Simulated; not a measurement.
# C8O8Zr: the cost of one run

Computed with an electronic-structure code (DFT B3LYP, Gaussian basis def2-TZVP, unless a step's input says otherwise).

### 1 The system as given

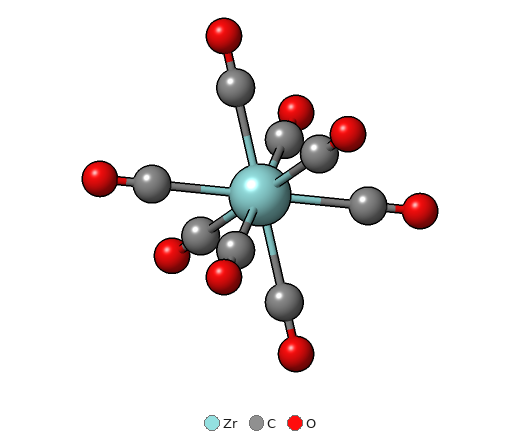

The starting structure, seen from a chosen angle (zirconium light teal, carbon grey, oxygen red).

Coordinates:

```xyz
17

Zr    0.0000    0.0000    0.0000
C     1.3625    1.3625    1.3625
C     1.3625    1.3625   -1.3625
C     1.3625   -1.3625    1.3625
C     1.3625   -1.3625   -1.3625
C    -1.3625    1.3625    1.3625
C    -1.3625    1.3625   -1.3625
C    -1.3625   -1.3625    1.3625
C    -1.3625   -1.3625   -1.3625
O     2.0207    2.0207    2.0207
O     2.0207    2.0207   -2.0207
O     2.0207   -2.0207    2.0207
O     2.0207   -2.0207   -2.0207
O    -2.0207    2.0207    2.0207
O    -2.0207    2.0207   -2.0207
O    -2.0207   -2.0207    2.0207
O    -2.0207   -2.0207   -2.0207
```

### 2 Relaxing the atoms: C8O8Zr

input.yaml reads:

```yaml
relax:
  f_tol: 0.001
  max_steps: 200
crystal:
  periodic: [false, false, false]
  atoms:
    - { symbol: Zr, position_ang: [0.0, 0.0, 0.0] }
    - { symbol: C, position_ang: [1.362547, 1.362547, 1.362547] }
    - { symbol: C, position_ang: [1.362547, 1.362547, -1.362547] }
    - { symbol: C, position_ang: [1.362547, -1.362547, 1.362547] }
    - { symbol: C, position_ang: [1.362547, -1.362547, -1.362547] }
    - { symbol: C, position_ang: [-1.362547, 1.362547, 1.362547] }
    - { symbol: C, position_ang: [-1.362547, 1.362547, -1.362547] }
    - { symbol: C, position_ang: [-1.362547, -1.362547, 1.362547] }
    - { symbol: C, position_ang: [-1.362547, -1.362547, -1.362547] }
    - { symbol: O, position_ang: [2.020726, 2.020726, 2.020726] }
    - { symbol: O, position_ang: [2.020726, 2.020726, -2.020726] }
    - { symbol: O, position_ang: [2.020726, -2.020726, 2.020726] }
    - { symbol: O, position_ang: [2.020726, -2.020726, -2.020726] }
    - { symbol: O, position_ang: [-2.020726, 2.020726, 2.020726] }
    - { symbol: O, position_ang: [-2.020726, 2.020726, -2.020726] }
    - { symbol: O, position_ang: [-2.020726, -2.020726, 2.020726] }
    - { symbol: O, position_ang: [-2.020726, -2.020726, -2.020726] }
basis:
  gaussian: { orbitals: def2-TZVP }
hamiltonian:
  xc: { name: B3LYP }
scf:
  lower_state_search: light
```

The run is started by

```console
$ dft run input.yaml --threads 8 --pin off --max-ram 24576MiB --backend cpu --events-out ev --progress --plain --runs-dir out
```

What time and memory should one allow on 8 threads of Arm Neoverse N1, shared host?

About 3.5 min, with a peak of 4.3 GiB.
